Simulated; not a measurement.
## Run report: CH6O3Si, molecular dynamics (part 1 of 2)

- system: CH6O3Si
- method: RKS PBE/STO-3G

It belongs to a series of runs on one base structure; here: dynamics from the start. Figures and captions count atoms from 1; the log counts them from 0 in places.

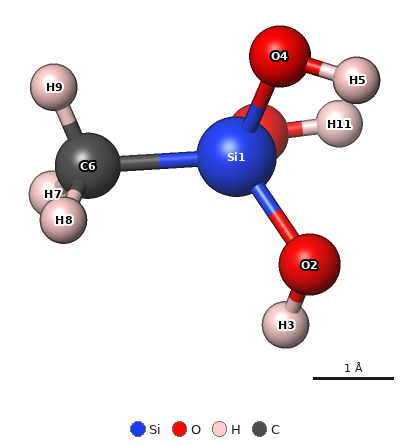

*The starting structure (ball-and-stick view, seen at a tilt; atoms are numbered from 1 in the order of the input).*

Bond lengths as drawn: C–H 1.10 Å, C–Si 1.88 Å, H–O 1.03 Å and O–Si 1.72 to 1.73 Å.

### The input
```yaml
crystal:
  periodic: [false, false, false]
  atoms:
    - { symbol: Si, position_ang: [-0.133918, -0.041243, -0.024693] }
    - { symbol: O, position_ang: [0.159949, -0.173421, 1.676938] }
    - { symbol: H, position_ang: [-0.785974, -0.112371, 2.088497] }
    - { symbol: O, position_ang: [1.44797, -0.184075, -0.690917] }
    - { symbol: H, position_ang: [1.932831, -0.764406, 0.014768] }
    - { symbol: C, position_ang: [-0.906413, 1.558795, -0.647507] }
    - { symbol: H, position_ang: [-2.002883, 1.469905, -0.721949] }
    - { symbol: H, position_ang: [-0.677102, 2.407919, 0.017602] }
    - { symbol: H, position_ang: [-0.520044, 1.807867, -1.649968] }
    - { symbol: O, position_ang: [-1.242985, -1.258482, -0.545398] }
    - { symbol: H, position_ang: [-0.78033, -2.140087, -0.263475] }
basis:
  gaussian: { orbitals: STO-3G }
hamiltonian:
  xc: pbe
md:
  timestep: 0.5
  n_steps: 150
  ensemble: nvt_nose_hoover
  temperature: 3000.0
  initial_velocities: maxwell_boltzmann
  seed: 319368
  nose_hoover: { tau: 50.0, chain_length: 1 }
```

Run as:
```bash
dft run input.yaml --threads 1 --pin off --max-ram 2048MiB --backend cpu --events-out ev --progress --plain --runs-dir out
```

### The program's output
```
Engine: dft, aarch64-unknown-linux-gnu
Functional definition: PBE
  parameter kappa = 0.804
  parameter beta = 0.06672455060314922
  exchange = pbe_x(kappa = kappa, mu = beta*pi^2/3)
  correlation = pbe_c(beta = beta)
504 factors; integrals over basis functions are off by at most 9.8e-6 eV
mean field evaluation 1: about -14948.3703 eV, gradient 3.5e1 eV
mean field evaluation 2: about -14944.0343 eV, gradient 5.1e1 eV
mean field evaluation 4: about -14952.5174 eV, gradient 2.2e0 eV
mean field evaluation 8: about -14952.4543 eV, gradient 3.7e-2 eV
mean field -14952.45430478 eV, -549.4925605631 hartree, gradient 4.5e-5 eV, S^2 0.000000; 0 other end points of the search recorded, 0 dependent functions left out
the calculation of the forces begins
reference -14952.45432902 eV, -549.4925614538 hartree; 25, 25 occupied and 10, 10 virtual orbitals, 504 factors
md step     0: t =     0.00 fs  T =  3000.0 K  F+E_penalty+E_count = -14952.45430478 eV  E_kin = 3.490020 eV  conserved = -14948.96428481 eV  (23 SCF iters)
these checks for a lower state are left out or cut short: starts, cluster_reference, orbital_swaps, neighbouring_geometries, increment
504 factors; integrals over basis functions are off by at most 1.0e-5 eV
mean field evaluation 16: about -14952.3849 eV, gradient 2.4e-2 eV
mean field -14952.30091533 eV, -549.4869236048 hartree, gradient 2.0e-5 eV, S^2 0.000000; 0 other end points of the search recorded, 0 dependent functions left out
the calculation of the forces begins
reference -14952.30093961 eV, -549.4869244970 hartree; 25, 25 occupied and 10, 10 virtual orbitals, 504 factors
md step     1: t =     0.50 fs  T =  2878.4 K  F+E_penalty+E_count = -14952.30091533 eV  E_kin = 3.348522 eV  conserved = -14948.95239661 eV  (25 SCF iters)
[... from here on the SCF iterations and repeated set-up lines of each step are left out, up to the last step ...]
md step     2: t =     1.00 fs  T =  2581.9 K  F+E_penalty+E_count = -14951.94610916 eV  E_kin = 3.003598 eV  conserved = -14948.94254757 eV  (27 SCF iters)
md step     3: t =     1.50 fs  T =  2228.5 K  F+E_penalty+E_count = -14951.52842946 eV  E_kin = 2.592450 eV  conserved = -14948.93612249 eV  (28 SCF iters)
md step     4: t =     2.00 fs  T =  1900.9 K  F+E_penalty+E_count = -14951.14362781 eV  E_kin = 2.211434 eV  conserved = -14948.93255083 eV  (28 SCF iters)
md step     5: t =     2.50 fs  T =  1647.4 K  F+E_penalty+E_count = -14950.84692651 eV  E_kin = 1.916515 eV  conserved = -14948.93110151 eV  (29 SCF iters)
md step     6: t =     3.00 fs  T =  1488.7 K  F+E_penalty+E_count = -14950.66172213 eV  E_kin = 1.731812 eV  conserved = -14948.93105764 eV  (29 SCF iters)
md step     7: t =     3.50 fs  T =  1426.5 K  F+E_penalty+E_count = -14950.58956270 eV  E_kin = 1.659551 eV  conserved = -14948.93175495 eV  (29 SCF iters)
md step     8: t =     4.00 fs  T =  1452.3 K  F+E_penalty+E_count = -14950.61985463 eV  E_kin = 1.689555 eV  conserved = -14948.93280803 eV  (29 SCF iters)
md step     9: t =     4.50 fs  T =  1551.6 K  F+E_penalty+E_count = -14950.73581712 eV  E_kin = 1.805035 eV  conserved = -14948.93426801 eV  (28 SCF iters)
md step    10: t =     5.00 fs  T =  1704.1 K  F+E_penalty+E_count = -14950.91429414 eV  E_kin = 1.982437 eV  conserved = -14948.93658525 eV  (28 SCF iters)
md step    11: t =     5.50 fs  T =  1878.9 K  F+E_penalty+E_count = -14951.11997058 eV  E_kin = 2.185777 eV  conserved = -14948.94046831 eV  (29 SCF iters)
md step    12: t =     6.00 fs  T =  2026.9 K  F+E_penalty+E_count = -14951.29647433 eV  E_kin = 2.357975 eV  conserved = -14948.94663052 eV  (26 SCF iters)
md step    13: t =     6.50 fs  T =  2075.9 K  F+E_penalty+E_count = -14951.35957545 eV  E_kin = 2.415015 eV  conserved = -14948.95479652 eV  (26 SCF iters)
md step    14: t =     7.00 fs  T =  1943.5 K  F+E_penalty+E_count = -14951.20928881 eV  E_kin = 2.260901 eV  conserved = -14948.96083206 eV  (26 SCF iters)
md step    15: t =     7.50 fs  T =  1601.6 K  F+E_penalty+E_count = -14950.80222292 eV  E_kin = 1.863186 eV  conserved = -14948.95357398 eV  (25 SCF iters)
md step    16: t =     8.00 fs  T =  1202.6 K  F+E_penalty+E_count = -14950.30912519 eV  E_kin = 1.399065 eV  conserved = -14948.92640370 eV  (23 SCF iters)
md step    17: t =     8.50 fs  T =  1082.0 K  F+E_penalty+E_count = -14950.15163003 eV  E_kin = 1.258759 eV  conserved = -14948.91084437 eV  (26 SCF iters)
md step    18: t =     9.00 fs  T =  1395.8 K  F+E_penalty+E_count = -14950.54055088 eV  E_kin = 1.623786 eV  conserved = -14948.93669258 eV  (27 SCF iters)
md step    19: t =     9.50 fs  T =  1866.8 K  F+E_penalty+E_count = -14951.11316252 eV  E_kin = 2.171758 eV  conserved = -14948.96410615 eV  (26 SCF iters)
md step    20: t =    10.00 fs  T =  2143.6 K  F+E_penalty+E_count = -14951.43341434 eV  E_kin = 2.493745 eV  conserved = -14948.96595513 eV  (25 SCF iters)
md step    21: t =    10.50 fs  T =  2134.0 K  F+E_penalty+E_count = -14951.40684184 eV  E_kin = 2.482611 eV  conserved = -14948.95448535 eV  (25 SCF iters)
md step    22: t =    11.00 fs  T =  1935.2 K  F+E_penalty+E_count = -14951.16029207 eV  E_kin = 2.251254 eV  conserved = -14948.94320589 eV  (25 SCF iters)
md step    23: t =    11.50 fs  T =  1673.2 K  F+E_penalty+E_count = -14950.84503409 eV  E_kin = 1.946471 eV  conserved = -14948.93634975 eV  (28 SCF iters)
md step    24: t =    12.00 fs  T =  1433.7 K  F+E_penalty+E_count = -14950.56000963 eV  E_kin = 1.667836 eV  conserved = -14948.93323504 eV  (27 SCF iters)
md step    25: t =    12.50 fs  T =  1258.9 K  F+E_penalty+E_count = -14950.35256591 eV  E_kin = 1.464492 eV  conserved = -14948.93213620 eV  (29 SCF iters)
md step    26: t =    13.00 fs  T =  1165.0 K  F+E_penalty+E_count = -14950.24019664 eV  E_kin = 1.355295 eV  conserved = -14948.93182971 eV  (29 SCF iters)
md step    27: t =    13.50 fs  T =  1156.9 K  F+E_penalty+E_count = -14950.22783584 eV  E_kin = 1.345850 eV  conserved = -14948.93182342 eV  (29 SCF iters)
md step    28: t =    14.00 fs  T =  1234.5 K  F+E_penalty+E_count = -14950.31526785 eV  E_kin = 1.436136 eV  conserved = -14948.93213869 eV  (29 SCF iters)
md step    29: t =    14.50 fs  T =  1393.1 K  F+E_penalty+E_count = -14950.49706492 eV  E_kin = 1.620684 eV  conserved = -14948.93304914 eV  (29 SCF iters)
md step    30: t =    15.00 fs  T =  1620.2 K  F+E_penalty+E_count = -14950.75871622 eV  E_kin = 1.884834 eV  conserved = -14948.93493642 eV  (29 SCF iters)
md step    31: t =    15.50 fs  T =  1890.6 K  F+E_penalty+E_count = -14951.07131855 eV  E_kin = 2.199421 eV  conserved = -14948.93824813 eV  (29 SCF iters)
md step    32: t =    16.00 fs  T =  2161.8 K  F+E_penalty+E_count = -14951.38582847 eV  E_kin = 2.514963 eV  conserved = -14948.94350330 eV  (28 SCF iters)
md step    33: t =    16.50 fs  T =  2369.2 K  F+E_penalty+E_count = -14951.62747247 eV  E_kin = 2.756181 eV  conserved = -14948.95110610 eV  (25 SCF iters)
md step    34: t =    17.00 fs  T =  2426.2 K  F+E_penalty+E_count = -14951.69489716 eV  E_kin = 2.822493 eV  conserved = -14948.95993428 eV  (27 SCF iters)
md step    35: t =    17.50 fs  T =  2251.7 K  F+E_penalty+E_count = -14951.48750230 eV  E_kin = 2.619460 eV  conserved = -14948.96320652 eV  (27 SCF iters)
md step    36: t =    18.00 fs  T =  1866.5 K  F+E_penalty+E_count = -14951.01634822 eV  E_kin = 2.171381 eV  conserved = -14948.94697435 eV  (27 SCF iters)
md step    37: t =    18.50 fs  T =  1523.4 K  F+E_penalty+E_count = -14950.58046646 eV  E_kin = 1.772247 eV  conserved = -14948.91600582 eV  (28 SCF iters)
md step    38: t =    19.00 fs  T =  1565.6 K  F+E_penalty+E_count = -14950.62606657 eV  E_kin = 1.821295 eV  conserved = -14948.91799926 eV  (28 SCF iters)
md step    39: t =    19.50 fs  T =  1966.9 K  F+E_penalty+E_count = -14951.12080070 eV  E_kin = 2.288218 eV  conserved = -14948.95222726 eV  (28 SCF iters)
md step    40: t =    20.00 fs  T =  2343.7 K  F+E_penalty+E_count = -14951.56678940 eV  E_kin = 2.726480 eV  conserved = -14948.96795488 eV  (28 SCF iters)
md step    41: t =    20.50 fs  T =  2442.0 K  F+E_penalty+E_count = -14951.66508339 eV  E_kin = 2.840929 eV  conserved = -14948.96080781 eV  (27 SCF iters)
md step    42: t =    21.00 fs  T =  2279.4 K  F+E_penalty+E_count = -14951.45444440 eV  E_kin = 2.651690 eV  conserved = -14948.94840199 eV  (28 SCF iters)
md step    43: t =    21.50 fs  T =  1978.1 K  F+E_penalty+E_count = -14951.08673764 eV  E_kin = 2.301177 eV  conserved = -14948.93943913 eV  (29 SCF iters)
md step    44: t =    22.00 fs  T =  1643.8 K  F+E_penalty+E_count = -14950.68578594 eV  E_kin = 1.912243 eV  conserved = -14948.93456590 eV  (30 SCF iters)
md step    45: t =    22.50 fs  T =  1339.6 K  F+E_penalty+E_count = -14950.32351514 eV  E_kin = 1.558409 eV  conserved = -14948.93216987 eV  (30 SCF iters)
md step    46: t =    23.00 fs  T =  1098.8 K  F+E_penalty+E_count = -14950.03706422 eV  E_kin = 1.278279 eV  conserved = -14948.93094170 eV  (31 SCF iters)
md step    47: t =    23.50 fs  T =   939.0 K  F+E_penalty+E_count = -14949.84609821 eV  E_kin = 1.092386 eV  conserved = -14948.93027457 eV  (29 SCF iters)
md step    48: t =    24.00 fs  T =   869.9 K  F+E_penalty+E_count = -14949.76138300 eV  E_kin = 1.011954 eV  conserved = -14948.93004756 eV  (29 SCF iters)
md step    49: t =    24.50 fs  T =   894.7 K  F+E_penalty+E_count = -14949.78654643 eV  E_kin = 1.040877 eV  conserved = -14948.93039056 eV  (30 SCF iters)
md step    50: t =    25.00 fs  T =  1009.1 K  F+E_penalty+E_count = -14949.91621149 eV  E_kin = 1.173981 eV  conserved = -14948.93153533 eV  (30 SCF iters)
md step    51: t =    25.50 fs  T =  1198.1 K  F+E_penalty+E_count = -14950.13271061 eV  E_kin = 1.393743 eV  conserved = -14948.93375618 eV  (27 SCF iters)
md step    52: t =    26.00 fs  T =  1432.5 K  F+E_penalty+E_count = -14950.40242385 eV  E_kin = 1.666532 eV  conserved = -14948.93739867 eV  (30 SCF iters)
md step    53: t =    26.50 fs  T =  1666.0 K  F+E_penalty+E_count = -14950.67152982 eV  E_kin = 1.938129 eV  conserved = -14948.94300761 eV  (30 SCF iters)
md step    54: t =    27.00 fs  T =  1829.4 K  F+E_penalty+E_count = -14950.86028894 eV  E_kin = 2.128171 eV  conserved = -14948.95104347 eV  (30 SCF iters)
md step    55: t =    27.50 fs  T =  1832.8 K  F+E_penalty+E_count = -14950.86276749 eV  E_kin = 2.132137 eV  conserved = -14948.95948771 eV  (30 SCF iters)
md step    56: t =    28.00 fs  T =  1606.8 K  F+E_penalty+E_count = -14950.58964599 eV  E_kin = 1.869310 eV  conserved = -14948.95867742 eV  (29 SCF iters)
md step    57: t =    28.50 fs  T =  1224.9 K  F+E_penalty+E_count = -14950.11466431 eV  E_kin = 1.424981 eV  conserved = -14948.93598570 eV  (29 SCF iters)
md step    58: t =    29.00 fs  T =   989.1 K  F+E_penalty+E_count = -14949.80942624 eV  E_kin = 1.150638 eV  conserved = -14948.91146576 eV  (29 SCF iters)
md step    59: t =    29.50 fs  T =  1157.8 K  F+E_penalty+E_count = -14950.01502312 eV  E_kin = 1.346886 eV  conserved = -14948.92716628 eV  (28 SCF iters)
md step    60: t =    30.00 fs  T =  1570.5 K  F+E_penalty+E_count = -14950.51651115 eV  E_kin = 1.827053 eV  conserved = -14948.95675150 eV  (29 SCF iters)
md step    61: t =    30.50 fs  T =  1872.0 K  F+E_penalty+E_count = -14950.86298107 eV  E_kin = 2.177727 eV  conserved = -14948.96316384 eV  (30 SCF iters)
md step    62: t =    31.00 fs  T =  1913.8 K  F+E_penalty+E_count = -14950.89054745 eV  E_kin = 2.226448 eV  conserved = -14948.95385309 eV  (30 SCF iters)
md step    63: t =    31.50 fs  T =  1755.5 K  F+E_penalty+E_count = -14950.68427652 eV  E_kin = 2.042255 eV  conserved = -14948.94341080 eV  (30 SCF iters)
md step    64: t =    32.00 fs  T =  1505.6 K  F+E_penalty+E_count = -14950.37635637 eV  E_kin = 1.751514 eV  conserved = -14948.93673018 eV  (30 SCF iters)
md step    65: t =    32.50 fs  T =  1244.3 K  F+E_penalty+E_count = -14950.05976815 eV  E_kin = 1.447503 eV  conserved = -14948.93316404 eV  (30 SCF iters)
md step    66: t =    33.00 fs  T =  1018.0 K  F+E_penalty+E_count = -14949.78701469 eV  E_kin = 1.184295 eV  conserved = -14948.93118588 eV  (31 SCF iters)
md step    67: t =    33.50 fs  T =   853.7 K  F+E_penalty+E_count = -14949.58823546 eV  E_kin = 0.993169 eV  conserved = -14948.92993571 eV  (30 SCF iters)
md step    68: t =    34.00 fs  T =   768.6 K  F+E_penalty+E_count = -14949.48276924 eV  E_kin = 0.894128 eV  conserved = -14948.92919590 eV  (29 SCF iters)
md step    69: t =    34.50 fs  T =   772.9 K  F+E_penalty+E_count = -14949.48210699 eV  E_kin = 0.899123 eV  conserved = -14948.92907478 eV  (30 SCF iters)
md step    70: t =    35.00 fs  T =   868.7 K  F+E_penalty+E_count = -14949.58817961 eV  E_kin = 1.010552 eV  conserved = -14948.92975693 eV  (28 SCF iters)
md step    71: t =    35.50 fs  T =  1047.5 K  F+E_penalty+E_count = -14949.79064539 eV  E_kin = 1.218634 eV  conserved = -14948.93134709 eV  (31 SCF iters)
md step    72: t =    36.00 fs  T =  1289.5 K  F+E_penalty+E_count = -14950.06558570 eV  E_kin = 1.500070 eV  conserved = -14948.93381661 eV  (30 SCF iters)
md step    73: t =    36.50 fs  T =  1563.3 K  F+E_penalty+E_count = -14950.37638758 eV  E_kin = 1.818654 eV  conserved = -14948.93716568 eV  (31 SCF iters)
md step    74: t =    37.00 fs  T =  1826.8 K  F+E_penalty+E_count = -14950.67433143 eV  E_kin = 2.125239 eV  conserved = -14948.94194123 eV  (30 SCF iters)
md step    75: t =    37.50 fs  T =  2020.9 K  F+E_penalty+E_count = -14950.89219325 eV  E_kin = 2.351015 eV  conserved = -14948.94942974 eV  (30 SCF iters)
md step    76: t =    38.00 fs  T =  2061.0 K  F+E_penalty+E_count = -14950.93184443 eV  E_kin = 2.397696 eV  conserved = -14948.95889786 eV  (28 SCF iters)
md step    77: t =    38.50 fs  T =  1866.0 K  F+E_penalty+E_count = -14950.69044115 eV  E_kin = 2.170807 eV  conserved = -14948.96040163 eV  (28 SCF iters)
md step    78: t =    39.00 fs  T =  1489.1 K  F+E_penalty+E_count = -14950.21513251 eV  E_kin = 1.732281 eV  conserved = -14948.93745354 eV  (28 SCF iters)
md step    79: t =    39.50 fs  T =  1245.6 K  F+E_penalty+E_count = -14949.89120698 eV  E_kin = 1.449085 eV  conserved = -14948.90815808 eV  (28 SCF iters)
md step    80: t =    40.00 fs  T =  1443.6 K  F+E_penalty+E_count = -14950.12516098 eV  E_kin = 1.679432 eV  conserved = -14948.92319032 eV  (28 SCF iters)
md step    81: t =    40.50 fs  T =  1930.3 K  F+E_penalty+E_count = -14950.71005367 eV  E_kin = 2.245549 eV  conserved = -14948.95649811 eV  (28 SCF iters)
md step    82: t =    41.00 fs  T =  2307.5 K  F+E_penalty+E_count = -14951.13828718 eV  E_kin = 2.684349 eV  conserved = -14948.96436070 eV  (28 SCF iters)
md step    83: t =    41.50 fs  T =  2397.3 K  F+E_penalty+E_count = -14951.21255971 eV  E_kin = 2.788933 eV  conserved = -14948.95464267 eV  (29 SCF iters)
md step    84: t =    42.00 fs  T =  2254.8 K  F+E_penalty+E_count = -14951.01515140 eV  E_kin = 2.623117 eV  conserved = -14948.94352719 eV  (29 SCF iters)
md step    85: t =    42.50 fs  T =  1993.1 K  F+E_penalty+E_count = -14950.68453199 eV  E_kin = 2.318622 eV  conserved = -14948.93622579 eV  (29 SCF iters)
md step    86: t =    43.00 fs  T =  1699.0 K  F+E_penalty+E_count = -14950.32174675 eV  E_kin = 1.976512 eV  conserved = -14948.93205386 eV  (29 SCF iters)
md step    87: t =    43.50 fs  T =  1426.5 K  F+E_penalty+E_count = -14949.98810317 eV  E_kin = 1.659473 eV  conserved = -14948.92957654 eV  (29 SCF iters)
md step    88: t =    44.00 fs  T =  1208.9 K  F+E_penalty+E_count = -14949.72138844 eV  E_kin = 1.406335 eV  conserved = -14948.92807197 eV  (29 SCF iters)
md step    89: t =    44.50 fs  T =  1067.1 K  F+E_penalty+E_count = -14949.54513111 eV  E_kin = 1.241366 eV  conserved = -14948.92736572 eV  (29 SCF iters)
md step    90: t =    45.00 fs  T =  1011.6 K  F+E_penalty+E_count = -14949.47082875 eV  E_kin = 1.176797 eV  conserved = -14948.92745278 eV  (26 SCF iters)
md step    91: t =    45.50 fs  T =  1042.7 K  F+E_penalty+E_count = -14949.49801823 eV  E_kin = 1.213059 eV  conserved = -14948.92824496 eV  (30 SCF iters)
md step    92: t =    46.00 fs  T =  1152.1 K  F+E_penalty+E_count = -14949.61574785 eV  E_kin = 1.340258 eV  conserved = -14948.92948057 eV  (30 SCF iters)
md step    93: t =    46.50 fs  T =  1325.6 K  F+E_penalty+E_count = -14949.80676144 eV  E_kin = 1.542181 eV  conserved = -14948.93083342 eV  (29 SCF iters)
md step    94: t =    47.00 fs  T =  1547.7 K  F+E_penalty+E_count = -14950.05232684 eV  E_kin = 1.800520 eV  conserved = -14948.93246487 eV  (29 SCF iters)
md step    95: t =    47.50 fs  T =  1797.4 K  F+E_penalty+E_count = -14950.32938285 eV  E_kin = 2.090999 eV  conserved = -14948.93600012 eV  (29 SCF iters)
md step    96: t =    48.00 fs  T =  2028.5 K  F+E_penalty+E_count = -14950.58724101 eV  E_kin = 2.359795 eV  conserved = -14948.94463538 eV  (29 SCF iters)
md step    97: t =    48.50 fs  T =  2138.1 K  F+E_penalty+E_count = -14950.70771108 eV  E_kin = 2.487298 eV  conserved = -14948.95907836 eV  (27 SCF iters)
md step    98: t =    49.00 fs  T =  1982.8 K  F+E_penalty+E_count = -14950.51414624 eV  E_kin = 2.306627 eV  conserved = -14948.96756871 eV  (27 SCF iters)
md step    99: t =    49.50 fs  T =  1545.8 K  F+E_penalty+E_count = -14949.96390900 eV  E_kin = 1.798272 eV  conserved = -14948.94413989 eV  (28 SCF iters)
md step   100: t =    50.00 fs  T =  1172.3 K  F+E_penalty+E_count = -14949.47266810 eV  E_kin = 1.363828 eV  conserved = -14948.90170913 eV  (27 SCF iters)
md step   101: t =    50.50 fs  T =  1303.3 K  F+E_penalty+E_count = -14949.62575012 eV  E_kin = 1.516209 eV  conserved = -14948.91566644 eV  (28 SCF iters)
md step   102: t =    51.00 fs  T =  1810.4 K  F+E_penalty+E_count = -14950.24019755 eV  E_kin = 2.106065 eV  conserved = -14948.95712906 eV  (27 SCF iters)
md step   103: t =    51.50 fs  T =  2214.2 K  F+E_penalty+E_count = -14950.69547072 eV  E_kin = 2.575881 eV  conserved = -14948.96457945 eV  (27 SCF iters)
md step   104: t =    52.00 fs  T =  2315.4 K  F+E_penalty+E_count = -14950.77541282 eV  E_kin = 2.693582 eV  conserved = -14948.95171875 eV  (29 SCF iters)
md step   105: t =    52.50 fs  T =  2192.4 K  F+E_penalty+E_count = -14950.59507960 eV  E_kin = 2.550537 eV  conserved = -14948.93933501 eV  (29 SCF iters)
md step   106: t =    53.00 fs  T =  1972.0 K  F+E_penalty+E_count = -14950.30825806 eV  E_kin = 2.294050 eV  conserved = -14948.93214062 eV  (29 SCF iters)
md step   107: t =    53.50 fs  T =  1739.2 K  F+E_penalty+E_count = -14950.01294367 eV  E_kin = 2.023247 eV  conserved = -14948.92839771 eV  (29 SCF iters)
md step   108: t =    54.00 fs  T =  1541.5 K  F+E_penalty+E_count = -14949.76240513 eV  E_kin = 1.793291 eV  conserved = -14948.92633451 eV  (29 SCF iters)
md step   109: t =    54.50 fs  T =  1405.8 K  F+E_penalty+E_count = -14949.58664480 eV  E_kin = 1.635430 eV  conserved = -14948.92523853 eV  (26 SCF iters)
md step   110: t =    55.00 fs  T =  1346.9 K  F+E_penalty+E_count = -14949.50196129 eV  E_kin = 1.566948 eV  conserved = -14948.92489989 eV  (29 SCF iters)
md step   111: t =    55.50 fs  T =  1370.5 K  F+E_penalty+E_count = -14949.51382831 eV  E_kin = 1.594413 eV  conserved = -14948.92513561 eV  (30 SCF iters)
md step   112: t =    56.00 fs  T =  1475.4 K  F+E_penalty+E_count = -14949.61949950 eV  E_kin = 1.716354 eV  conserved = -14948.92562556 eV  (30 SCF iters)
md step   113: t =    56.50 fs  T =  1657.1 K  F+E_penalty+E_count = -14949.81266282 eV  E_kin = 1.927738 eV  conserved = -14948.92603635 eV  (29 SCF iters)
md step   114: t =    57.00 fs  T =  1911.7 K  F+E_penalty+E_count = -14950.08796988 eV  E_kin = 2.223941 eV  conserved = -14948.92655017 eV  (29 SCF iters)
md step   115: t =    57.50 fs  T =  2231.9 K  F+E_penalty+E_count = -14950.43757774 eV  E_kin = 2.596433 eV  conserved = -14948.92869776 eV  (29 SCF iters)
```

Timing: the PBE/STO-3G dynamics run behind this (11 atoms in its input) took 4.4 min of wall time on one thread of Arm Neoverse V2, with a peak memory of 0.087 GiB. The host was shared, and the program was a development build.
